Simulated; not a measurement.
**Single-point calculation of AlO4**

AlO4 (P6/mmm, 5 atoms in the cell), computed with DFT, PBE, plane waves, PAW, spin-polarised.

The structure was made by a generator, so it may or may not be a known phase. Figures and captions count atoms from 1; the log counts them from 0 in places.

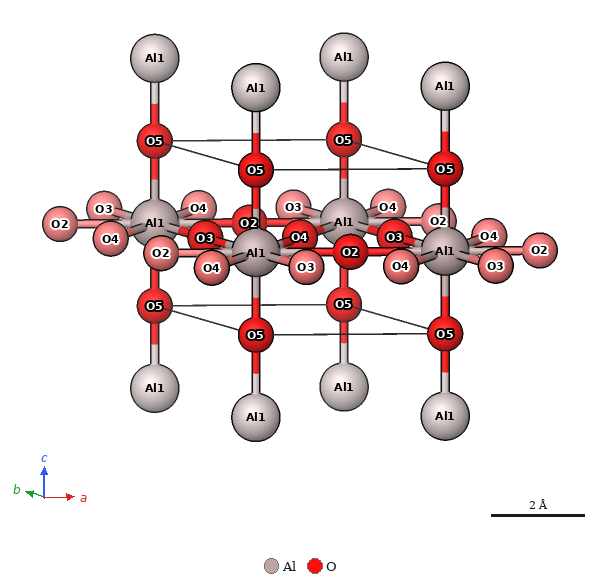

Fig. 1: The structure as given in the input (ball-and-stick view of the cell of the calculation, seen at an oblique angle; neighbours outside the cell are drawn fainter; atoms are numbered from 1 in the order of the input).

The input
```yaml
crystal:
  lattice:
    - [4.0859669453, 0.0, 0.0]
    - [-2.0429834726, 3.5385511736, 0.0]
    - [0.0, 0.0, 3.617130766]
  atoms:
    - { symbol: Al, position: [0.0, 0.0, 0.5] }
    - { symbol: O, position: [0.5, 0.0, 0.5], spin: 0.47 }
    - { symbol: O, position: [0.0, 0.5, 0.5], spin: 0.47 }
    - { symbol: O, position: [0.5, 0.5, 0.5], spin: 0.47 }
    - { symbol: O, position: [0.0, 0.0, 0.0], spin: 0.47 }
basis:
  ecutwfc: "400 eV"
kpoints:
  mp_grid: { grid: [12, 12, 10] }
hamiltonian:
  xc: pbe
scf:
  occupations: { method: gaussian, width: 0.1 }
  algorithm: direct_min
  lower_state_search: light
output:
  forces: true
  eigenvalues: true
  stress: true
magnetization:
  spin_polarized: true
```

Run on 1 thread of Intel Xeon @ 2.70GHz, 189 GiB of memory available, shared host.

Launched with:
```bash
dft run input.yaml --threads 1 --pin off --max-ram 2560MiB --backend cpu --events-out ev --progress --plain --runs-dir out
```

What the program printed
```
Warning: basis.ecutwfc = 400 eV is below the records' recommended 420 eV, and the density's cutoff is lower with it unless basis.ecutrho_ratio is high enough to keep the records' density cutoff: compare with a run at a higher cutoff
Engine: dft, x86_64-unknown-linux-gnu
Pseudopotentials: kind: paw
Pseudopotential: Al, paw, valence charge 3, recommended cutoff 420 eV (normal), Al.paw
Pseudopotential: O, paw, valence charge 6, recommended cutoff 420 eV (normal), O.paw
Functional definition: PBE
  parameter kappa = 0.804
  parameter beta = 0.06672455060314922
  exchange = pbe_x(kappa = kappa, mu = beta*pi^2/3)
  correlation = pbe_c(beta = beta)
Crystal: 5 atoms, lattice volume = 52.298 Å³
Basis set: ecut = 400 eV, 947 PW (Γ), exchange–correlation on 54×54×48 points (8 copies of the dense FFT grid, shifted against one another)
Bands: 20, of which v1, the nominal top of the filled ones, is band 14 counted from 1 (13 counted from 0)
Symmetry: 24 space group operations
Space group: P6/mmm (ITA 191), of the structure as read, at distance tolerance 3.7e-5 Å
Magnetic group: BNS 191.233 (UNI 1463), of the structure as read, at distance tolerance 3.7e-5 Å
k-points: 114 of 1440
Non-local potential: Al, projectors of the file, l = 0: 2, l = 1: 2, l = 2: 1
Non-local potential: O, projectors of the file, l = 0: 2, l = 1: 2, l = 2: 1
PAW form: soft (Blöchl's): semilocal exchange-correlation on the pseudo side does not see the compensation charge
PAW one-centre angular grid: Al, 110 points (default); XC on 64 Gauss nodes
PAW one-centre angular grid: O, 110 points (default); XC on 64 Gauss nodes
Initial density: superposition of atomic densities (chi_scale 0.1, normalization cell, long waves kept (reshape's long-wave potential 0.01 eV rms))
Starting moments: Σ|m| = 1.88 μB on 4 of 5 sites
Initial wavefunctions: pseudopotential atomic-orbital guess
Functional: x = pbe(κ = 0.804, μ = 0.2195149727645171), c = pbe(β = 0.06672455060314922)
iter 1 solved again at ethr=4.15e-2 eV; its pass at ethr=1.00e-1 eV (dr2=1.12e1 eV) is discarded
SCF iter   1: F=—  HF=-2800.340005 eV  |F-HF|=—  |Δ(HF+E_count)|=         —  Δρ=8.35e-2 (↑6.86e-2 ↓8.35e-2)  dr2=1.12e1  dr2_m=2.38e-1  M=1.457 μB ∫|m|=1.500 μB  β_m=0.30  ethr=4.15e-2  ⟨swp⟩=2.1  Hψ=23115  notcnv=0
preconditioner: auto → none  [metal: Δε(μ)=0.012 eV  Ē_g=15.416 eV  σ=0.100 eV  W_gap=0.07  n_scr=8 (ndim 8)  ℏωp=26.7 eV  f_vac=0.032  D(μ)=3.25/eV (n_scr^D=26)  sad-step TF]
iter 2 solved again at ethr=3.33e-3 eV; its pass at ethr=4.15e-2 eV (dr2=8.99e-1 eV) is discarded
SCF iter   2: F=—  HF=-2798.657251 eV  |F-HF|=—  |Δ(HF+E_count)|=    1.68e0  Δρ=4.08e-2 (↑4.08e-2 ↓3.77e-2)  dr2=8.73e-1  dr2_m=2.05e-1  M=1.836 μB ∫|m|=1.855 μB  β_m=0.30  ethr=3.33e-3  ⟨swp⟩=3.4  Hψ=18701  notcnv=1  defer=132
SCF iter   3: F=—  HF=-2798.542097 eV  |F-HF|=—  |Δ(HF+E_count)|=   1.15e-1  Δρ=2.64e-2 (↑2.64e-2 ↓2.29e-2)  dr2=3.46e-1  dr2_m=1.09e-1  M=1.850 μB ∫|m|=1.873 μB  β_m=0.30  ethr=3.23e-3  ⟨swp⟩=2.7  Hψ=9291  notcnv=0  defer=72
SCF iter   4: F=—  HF=-2798.496724 eV  |F-HF|=—  |Δ(HF+E_count)|=   4.54e-2  Δρ=2.42e-2 (↑1.21e-2 ↓2.42e-2)  dr2=9.46e-2  dr2_m=1.51e-1  M=1.945 μB ∫|m|=1.969 μB  β_m=0.30  ethr=1.28e-3  ⟨swp⟩=3.2  Hψ=9529  notcnv=3  defer=122
SCF iter   5: F=—  HF=-2798.526261 eV  |F-HF|=—  |Δ(HF+E_count)|=   2.95e-2  Δρ=1.13e-2 (↑1.13e-2 ↓8.72e-3)  dr2=4.85e-2  dr2_m=3.88e-2  M=1.870 μB ∫|m|=1.902 μB  β_m=0.30  ethr=3.50e-4  ⟨swp⟩=3.3  Hψ=9250  notcnv=1  defer=110
SCF iter   6: F=—  HF=-2798.541790 eV  |F-HF|=—  |Δ(HF+E_count)|=   1.55e-2  Δρ=1.90e-2 (↑7.78e-3 ↓1.90e-2)  dr2=1.15e-1  dr2_m=8.15e-2  M=1.940 μB ∫|m|=1.972 μB  β_m=0.30  ethr=1.80e-4  ⟨swp⟩=2.7  Hψ=8838  notcnv=0  defer=107
SCF iter   7: F=—  HF=-2798.548066 eV  |F-HF|=—  |Δ(HF+E_count)|=   6.28e-3  Δρ=6.70e-3 (↑6.45e-3 ↓6.70e-3)  dr2=9.15e-4  dr2_m=2.06e-2  M=1.880 μB ∫|m|=1.918 μB  β_m=0.30  ethr=1.80e-4  ⟨swp⟩=2.6  Hψ=8360  notcnv=0  defer=68
SCF iter   8: F=—  HF=-2798.554314 eV  |F-HF|=—  |Δ(HF+E_count)|=   6.25e-3  Δρ=9.06e-3 (↑4.51e-3 ↓9.06e-3)  dr2=2.21e-2  dr2_m=2.10e-2  M=1.888 μB ∫|m|=1.929 μB  β_m=0.30  ethr=3.39e-6  ⟨swp⟩=4.1  Hψ=10315  notcnv=0  defer=43
SCF iter   9: F=—  HF=-2798.558517 eV  |F-HF|=—  |Δ(HF+E_count)|=   4.20e-3  Δρ=8.78e-3 (↑3.09e-3 ↓8.78e-3)  dr2=3.34e-2  dr2_m=1.55e-2  M=1.883 μB ∫|m|=1.926 μB  β_m=0.30  ethr=3.39e-6  ⟨swp⟩=3.2  Hψ=8729  notcnv=0  defer=25
SCF iter  10: F=—  HF=-2798.573410 eV  |F-HF|=—  |Δ(HF+E_count)|=   1.49e-2  Δρ=1.81e-2 (↑2.28e-3 ↓1.81e-2)  dr2=2.61e-1  dr2_m=3.82e-2  M=1.918 μB ∫|m|=1.959 μB  β_m=0.30  ethr=3.39e-6  ⟨swp⟩=3.5  Hψ=9447  notcnv=0  defer=19
SCF iter  11: F=—  HF=-2798.570487 eV  |F-HF|=—  |Δ(HF+E_count)|=   2.92e-3  Δρ=1.42e-2 (↑2.56e-3 ↓1.42e-2)  dr2=1.94e-1  dr2_m=1.85e-2  M=1.891 μB ∫|m|=1.936 μB  β_m=0.30  ethr=3.39e-6  ⟨swp⟩=3.5  Hψ=9332  notcnv=0  defer=14
SCF iter  12: F=—  HF=-2798.566002 eV  |F-HF|=—  |Δ(HF+E_count)|=   4.48e-3  Δρ=1.02e-2 (↑3.05e-3 ↓1.02e-2)  dr2=1.23e-1  dr2_m=7.08e-3  M=1.868 μB ∫|m|=1.915 μB  β_m=0.30  ethr=3.39e-6  ⟨swp⟩=3.3  Hψ=9060  notcnv=0  defer=3
Mixer restart at iter 12: flushing history
spin-set hold released at iteration 12 (site moments contracting): the magnetisation degrees of freedom join the quasi-Newton model from the next iteration; the mixer history was flushed
SCF iter  13: F=—  HF=-2798.638419 eV  |F-HF|=—  |Δ(HF+E_count)|=   7.24e-2  Δρ=3.49e-2 (↑6.26e-3 ↓3.49e-2)  dr2=1.02e0  dr2_m=1.21e-1  M=1.743 μB ∫|m|=1.805 μB  ethr=3.39e-6  ⟨swp⟩=4.8  Hψ=16226  notcnv=0  defer=8
Mixer restart at iter 13: flushing history
SCF iter  14: F=—  HF=-2798.561478 eV  |F-HF|=—  |Δ(HF+E_count)|=   7.69e-2  Δρ=2.87e-3 (↑2.87e-3 ↓2.13e-3)  dr2=2.99e-3  dr2_m=1.59e-3  M=1.811 μB ∫|m|=1.861 μB  ethr=3.39e-6  ⟨swp⟩=4.7  Hψ=15806  notcnv=0  defer=7
SCF iter  15: F=—  HF=-2798.561027 eV  |F-HF|=—  |Δ(HF+E_count)|=   4.51e-4  Δρ=2.02e-4 (↑1.67e-4 ↓2.02e-4)  dr2=1.11e-5  dr2_m=7.58e-6  M=1.820 μB ∫|m|=1.869 μB  ethr=3.39e-6  ⟨swp⟩=3.0  Hψ=9906  notcnv=0  defer=2
SCF iter  16: F=—  HF=-2798.561036 eV  |F-HF|=—  |Δ(HF+E_count)|=   8.38e-6  Δρ=1.07e-5 (↑9.30e-6 ↓1.07e-5)  dr2=3.36e-8  dr2_m=3.83e-8  M=1.821 μB ∫|m|=1.870 μB  ethr=4.12e-8  ⟨swp⟩=3.1  Hψ=9757  notcnv=0  defer=1
SCF iter  17: F=-2798.561036 eV  HF=-2798.561036 eV  |F-HF|=7.50e-9  |Δ(HF+E_count)|=   6.83e-8  Δρ=3.58e-6 (↑3.58e-6 ↓2.51e-6)  dr2=9.18e-9  dr2_m=4.12e-10  M=1.821 μB ∫|m|=1.870 μB  ethr=1.25e-10  ⟨swp⟩=4.0  Hψ=11711  notcnv=0  defer=2
iter 18 did not close the SCF: its close was put off until two iterations running show no level that it waits for move by more than its bar (scf_convergence_deferred on its scf_iter line)
SCF iter  18: F=-2798.561036 eV  HF=-2798.561036 eV  |F-HF|=7.58e-9  |Δ(HF+E_count)|=  4.32e-11  Δρ=3.60e-6 (↑3.60e-6 ↓2.54e-6)  dr2=9.28e-9  dr2_m=4.19e-10  M=1.821 μB ∫|m|=1.870 μB  ethr=3.40e-11  ⟨swp⟩=4.0  Hψ=13508  notcnv=0  defer=1
iter 19 did not close the SCF: its close was put off until two iterations running show no level that it waits for move by more than its bar (scf_convergence_deferred on its scf_iter line)
SCF iter  19: F=-2798.561036 eV  HF=-2798.561036 eV  |F-HF|=2.58e-10  |Δ(HF+E_count)|=   2.78e-9  Δρ=6.97e-7 (↑5.68e-7 ↓6.97e-7)  dr2=3.56e-10  dr2_m=5.67e-11  M=1.821 μB ∫|m|=1.870 μB  ethr=3.40e-11  ⟨swp⟩=3.0  Hψ=9271  notcnv=0  defer=1
SCF iter  20: F=-2798.561036 eV  HF=-2798.561036 eV  |F-HF|=2.73e-12  |Δ(HF+E_count)|=  3.96e-11  Δρ=1.31e-7 (↑9.85e-8 ↓1.31e-7)  dr2=7.72e-13  dr2_m=5.95e-12  M=1.821 μB ∫|m|=1.870 μB  ethr=1.32e-12  ⟨swp⟩=3.1  Hψ=8479  notcnv=0  defer=1
SCF 1 converged in 20 iterations: F = -2798.561036 eV  dr2 = 7.72e-13
  Residual-converged pass: ⟨swp⟩=1.0  Hψ=4565  notcnv=0  max |occ|·‖R‖ = 6.6e-6 eV (tolerance 6.7e-6 eV)  dr2=7.73e-13  dr2_m=5.96e-12  dr2_onsite=9.27e-13  max |Δocc| = 7.5e-13
  greatest PAW one-centre occupation: 0.893 electrons in one spin orbital (limit 2), on the O atom at site 3 (counted from 0), in its partial waves of l = 0
```

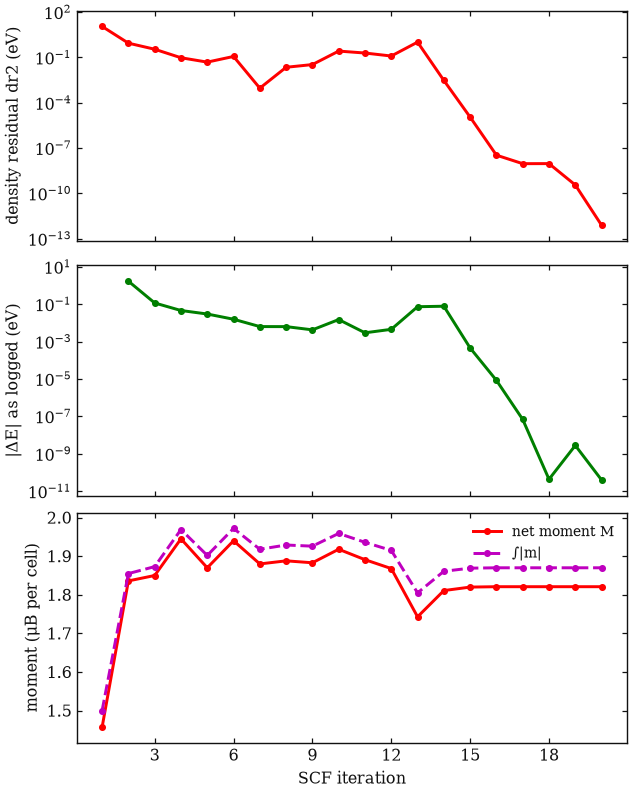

Fig. 2: Convergence of the self-consistent field: density residual dr2, size of the energy change and magnetic moment against the SCF iteration. The residual falls unevenly and jumps up by a factor of two or more 4 times on the way down. The net moment goes from 1.5 to 1.8 μB per cell.

```
the search or the solves at the SCF's close seem to have found levels that the self-consistency loop had missed (the run counts 15). By its estimate they hold under 1e-12 electrons; where the run keeps them, the occupations were computed again with them
SCF converged after 20 iterations
Magnetization: 1.8214 μB (14.4107 up, 12.5893 down)
Absolute magnetization: 1.8705 μB (∫|ρ↑−ρ↓|, with the PAW one-centre terms)
Spin contamination: 0.0056 ħ² per cell (⟨S²⟩ above its minimum at these occupations)
Per-site moments (μB) at R_I (Å): [(-0.006746876060416732, 0.7460332204875), (0.32426006924056083, 0.842730682461778), (0.3242600692405604, 0.842730682461778), (0.32426006924056056, 0.842730682461778), (0.6586539839057578, 0.7460332204875)]
Free energy (F): -2798.561036 eV
Harris-Foulkes:  -2798.561036 eV  (|F-HF|=2.73e-12)
Internal energy: -2798.541172 eV  (E = F + TS)
E sigma→0 (E₀):  -2798.551104 eV
Entropy (-TS):   -0.019863 eV (-3.973 meV/atom)
Fermi energy:    3.500548 eV
--- Per-component energies (eV) ---
  E_band       = -100.052671
  E_kinetic    = 711.921630
  E_local      = -1496.594870  (includes V_loc(G=0)·N_el)
  E_nonlocal   = 202.263342
  E_hartree    = 511.471246
  E_xc         = -330.571626
  E_vxc        = -399.795457  (∫ρ·V_xc dr)
  E_paw        = -1094.703563  (= ΣΔE_a)
  E_vpaw       = -140.799073  (= ΣTr[D̂ρ^β])
  E_aug_tail   = 0.009255  (compensation charges beyond the density's cutoff)
  E_ewald      = -1302.336586
  E_smearing   = -0.019863  (= −TS)
  E_closure    = 0.000000  (closes the sum)
  Σ components = -2798.561036   (vs F -2798.561036, Δ=0.00e0)
--- Forces (eV/Å), atoms counted from 1 ---
  atom   1  Al    -0.00000000     0.00000000     0.00000000
  atom   2  O      0.00000000     0.00000000     0.00000000
  atom   3  O      0.00000000     0.00000000     0.00000000
  atom   4  O      0.00000000    -0.00000000     0.00000000
  atom   5  O      0.00000000     0.00000000     0.00000000
  max |Σ_I F_I| component: 7.36e-30 eV/Å
--- Stress (GPa, compression-positive) ---
       -0.005119       0.000000       0.000000
        0.000000      -0.005119       0.000000
        0.000000       0.000000      -0.034405
  P = ⅓ Tr σ = -0.0149 GPa (-0.149 kbar)
--- Band table (eV; the first three rows and the last of 228) ---
  k-point 0 ↑: bands = ["-17.0169", "-13.7748", "-12.5608", "-12.5608", "-3.4095", "-2.8802", "-2.8802", "-1.7314", "1.3067", "2.0427", "2.0427", "2.5770", "2.5770", "3.9688", "5.6026", "5.6026", "9.7631", "12.6621", "17.8197", "17.8197"]
  k-point 1 ↑: bands = ["-16.9960", "-13.7912", "-12.5580", "-12.5580", "-3.4049", "-2.8506", "-2.8506", "-1.7239", "1.1436", "1.9780", "1.9780", "2.5514", "2.5514", "3.9697", "5.6003", "5.6003", "9.9885", "12.8630", "17.9146", "17.9146"]
  k-point 2 ↑: bands = ["-16.9398", "-13.8357", "-12.5506", "-12.5506", "-3.3930", "-2.7702", "-2.7702", "-1.6874", "0.7190", "1.8075", "1.8075", "2.4814", "2.4814", "3.9718", "5.5946", "5.5946", "10.5883", "13.4075", "18.1772", "18.1772"]
  k-point 113 ↓: bands = ["-14.5078", "-14.5078", "-12.7036", "-12.3397", "-3.0376", "-0.3623", "-0.3623", "0.4130", "0.4130", "1.3823", "2.6779", "2.6779", "3.1846", "4.0162", "4.0162", "4.7460", "15.9367", "15.9367", "16.3129", "16.5502"]
```

Key numbers

| quantity | value |
| --- | --- |
| outcome | converged |
| space group (tolerance 0.01 Å) | P6/mmm (191) |
| electrons treated | 27 |
| free energy | −2798.5610 eV |
| Fermi energy | 3.501 eV |
| gap on the k-point mesh | none (metallic) |
| net moment of the cell | 1.82 μB |
| integrated absolute moment | 1.87 μB |
| pressure | −0.01 GPa |
| largest force (length of the vector) | under 0.001 eV/Å |
| wall time | 55 s |
| peak memory | 0.73 GiB |

Settings chosen away from the usual ones: scf.algorithm set to direct_min; scf.lower_state_search set to light; basis.ecutwfc set to 400 eV (from 420). These settings are looser than, or depart from, a standard set-up, so the numbers are not reference values for this system. The program warns: the cutoff is below the recommended one.
